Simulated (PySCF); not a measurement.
# C2H3N3 (1H-1,2,4-triazole) at 5 levels

We compute a comparison of 5 runs (HF/def2-SVP, B3LYP/6-31G*, B3LYP/def2-SVP, BP86/def2-SVP, PBE/6-31G**) of C2H3N3 (1H-1,2,4-triazole). 

Program for the calculation: PySCF 2.14.0.

## 1. The molecule

C2H3N3: 8 atoms, total charge 0, spin state singlet. As SMILES, `c1nc[nH]n1`. The coordinates come from a PBE0-D4/def2-TZVP relaxation.

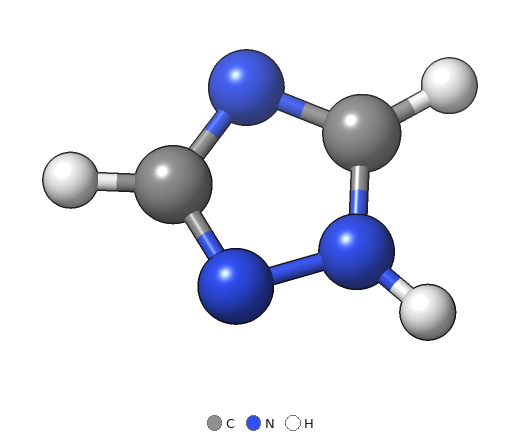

The structure, seen from a chosen angle (carbon grey, nitrogen blue, hydrogen white).

## 2. Energy and gradient at HF/def2-SVP (run 1)

run.py

```python
# c1nc[nH]n1
import pyscf.grad
from pyscf import gto, scf

mol = gto.M(
    atom=[
    ('C', (-0.530960, 1.103010, -0.164660)),
    ('N', (0.765900, 0.955480, 0.199070)),
    ('C', (0.902380, -0.348850, 0.256780)),
    ('N', (-0.258410, -0.940460, -0.057820)),
    ('N', (-1.193820, -0.021370, -0.332430)),
    ('H', (-1.000220, 2.063970, -0.309960)),
    ('H', (1.798670, -0.892590, 0.514800)),
    ('H', (-0.483540, -1.919190, -0.105790)),
],
    max_memory=1860,
    basis='def2-svp',
    verbose=3,
    spin=0,
)

myscf = scf.RHF(mol)
myscf.conv_tol = 1e-10
myscf.kernel()
if not myscf.converged:
    myscf = myscf.newton().run(myscf.mo_coeff, myscf.mo_occ)

energy = myscf.e_tot
print('E(%s) = %.9f' % ('HF', energy))
grad = myscf.Gradients().kernel()
dip = myscf.dip_moment()
pop, q = myscf.mulliken_pop()
```

Command:

```console
$ OMP_NUM_THREADS=1 python run.py
```

Standard output:

```text
converged SCF energy = -240.620083622495
[... 9 lines left out ...]
Dipole moment(X, Y, Z, Debye):  0.71711, -2.96599,  0.24461
[... 94 lines left out ...]
charge of    7H =      0.17979
```

It took 7.5 s on 1 thread of Intel Xeon at 2.70GHz, shared host; peak memory 0.17 GiB.

## 3. Energy and gradient at B3LYP/6-31G(d) (spherical functions) (run 2)

geometry.xyz

```xyz
8
C2H3N3
C     -0.530960     1.103010    -0.164660
N      0.765900     0.955480     0.199070
C      0.902380    -0.348850     0.256780
N     -0.258410    -0.940460    -0.057820
N     -1.193820    -0.021370    -0.332430
H     -1.000220     2.063970    -0.309960
H      1.798670    -0.892590     0.514800
H     -0.483540    -1.919190    -0.105790
```

run.py

```python
import pyscf.grad
from pyscf import gto, dft

molecule = gto.M(
    atom='geometry.xyz',
    verbose=4,
    basis='6-31g*',
    max_memory=1860,
    spin=0,
    charge=0,
)

mf = dft.RKS(molecule, xc='b3lyp')
mf.grids.level = 5
mf.conv_tol = 1e-10
mf.kernel()
if not mf.converged:
    mf = mf.newton().run(mf.mo_coeff, mf.mo_occ)

e_final = mf.e_tot
print('Final energy', e_final)
grad = mf.Gradients().kernel()
dip = mf.dip_moment()
pop, q = mf.mulliken_pop()
```

Command:

```console
$ OMP_NUM_THREADS=1 python run.py
```

Standard output:

```text
PySCF version 2.14.0

[... 80 lines left out ...]
converged SCF energy = -242.243001494843
Final energy -242.24300149484262
[... 12 lines left out ...]
Dipole moment(X, Y, Z, Debye):  0.48785, -2.84157,  0.17884
[... 85 lines left out ...]
charge of    7H =      0.35175
```

Wall time 38 s (1 thread of Intel Xeon at 2.70GHz, shared host); peak memory 0.77 GiB.

Run 3 isn't shown in full; the table further down has it.

## 4. Energy and gradient at BP86/def2-SVP (run 4)

job.py

```python
# c1nc[nH]n1
import pyscf.grad
from pyscf import gto, dft

mol = gto.M(
    atom='''
C       -0.530960       1.103010      -0.164660
N        0.765900       0.955480       0.199070
C        0.902380      -0.348850       0.256780
N       -0.258410      -0.940460      -0.057820
N       -1.193820      -0.021370      -0.332430
H       -1.000220       2.063970      -0.309960
H        1.798670      -0.892590       0.514800
H       -0.483540      -1.919190      -0.105790
''',
    verbose=4,
    max_memory=1860,
    basis='def2-svp',
)

calc0 = dft.RKS(mol)
calc0.xc = 'bp86'
calc0.conv_tol = 1e-10
calc0.grids.level = 5
calc0.kernel()
if not calc0.converged:
    calc0 = calc0.newton().run(calc0.mo_coeff, calc0.mo_occ)

e_tot = calc0.e_tot
print(f'total energy: {e_tot:.8f} hartree')
grad = calc0.Gradients().kernel()
dip = calc0.dip_moment()
pop, q = calc0.mulliken_pop()
```

Command:

```console
$ OMP_NUM_THREADS=1 python job.py
```

Standard output:

```text
PySCF version 2.14.0

[... 79 lines left out ...]
converged SCF energy = -242.082357171815
total energy: -242.08235717 hartree
[... 12 lines left out ...]
Dipole moment(X, Y, Z, Debye):  0.42138, -2.86480,  0.16067
[... 94 lines left out ...]
charge of    7H =      0.14305
```

Wall time 39 s (1 thread of Intel Xeon at 2.70GHz, shared host); peak memory 0.86 GiB.

## 5. Energy and gradient at PBE/6-31G(d,p) (spherical functions) (run 5)

calc.py

```python
import pyscf.grad
from pyscf import gto, dft

molecule = gto.M(
    atom='''
C       -0.530960       1.103010      -0.164660
N        0.765900       0.955480       0.199070
C        0.902380      -0.348850       0.256780
N       -0.258410      -0.940460      -0.057820
N       -1.193820      -0.021370      -0.332430
H       -1.000220       2.063970      -0.309960
H        1.798670      -0.892590       0.514800
H       -0.483540      -1.919190      -0.105790
''',
    basis='6-31g**',
    verbose=3,
    max_memory=1860,
)

ks = dft.RKS(molecule)
ks.xc = 'pbe'
ks.conv_tol = 1e-10
ks.grids.level = 5
ks.kernel()
if not ks.converged:
    ks = ks.newton().run(ks.mo_coeff, ks.mo_occ)

energy = ks.e_tot
print('E = %.10f Eh' % energy)
grad = ks.Gradients().kernel()
ks.analyze()
```

Command:

```console
$ OMP_NUM_THREADS=1 python calc.py
```

Standard output:

```text
converged SCF energy = -241.975277902283
[... 19 lines left out ...]
MO #10  energy= -0.563269557444071 occ= 2
[... 14 lines left out ...]
MO #25  energy= 0.198751089176516  occ= 0
[... 14 lines left out ...]
MO #40  energy= 0.755945955986071  occ= 0
[... 14 lines left out ...]
MO #55  energy= 1.44200237582788   occ= 0
[... 14 lines left out ...]
MO #70  energy= 2.34844942109507   occ= 0
[... 14 lines left out ...]
MO #85  energy= 3.67449499230275   occ= 0
[... 9 lines left out ...]
Dipole moment(X, Y, Z, Debye):  0.43103, -2.80479,  0.16246
```

Run time: 34 s. Hardware: 1 thread of Intel Xeon at 2.70GHz, shared host; peak memory 0.86 GiB.

## 6. All runs side by side

| run | level | integration grid | energy (Eh) | dipole moment (D) | HOMO energy (eV) | LUMO energy (eV) | wall time |
| --- | --- | --- | --- | --- | --- | --- | --- |
| 1 | HF/def2-SVP | – | -240.620084 | 3.06 | -10.32 | 4.29 | 7.5 s |
| 2 | B3LYP/6-31G* (spherical functions) | 5 | -242.243001 | 2.89 | -7.38 | 0.27 | 38 s |
| 3 | B3LYP/def2-SVP | 5 | -242.071739 | 2.93 | -7.58 | 0.04 | 35 s |
| 4 | BP86/def2-SVP | 5 | -242.082357 | 2.90 | -6.35 | -0.87 | 39 s |
| 5 | PBE/6-31G** (spherical functions) | 5 | -241.975278 | 2.84 | -6.14 | -0.57 | 34 s |

## 7. Outcome

| quantity | value |
| --- | --- |
| run 5: total energy | -241.97528 Eh |
| run 5: dipole moment | 2.84 D |
| run 5: HOMO energy | -6.14 eV |
| run 5: LUMO energy | -0.57 eV |
| run 5: HOMO–LUMO gap | 5.57 eV |
| run 5: largest force on an atom | 1.547 eV/Å |

What this shows: The dipole moment (its size) runs from 2.84 D (PBE/6-31G**) to 3.06 D (HF/def2-SVP). The two ends differ in method and basis. The HOMO–LUMO gap runs from 5.48 eV (BP86/def2-SVP) to 14.61 eV (HF/def2-SVP). Exact exchange widens orbital gaps. Totals of different functionals can't be ranked against each other. All runs together took 2.6 min, the longest 39 s.
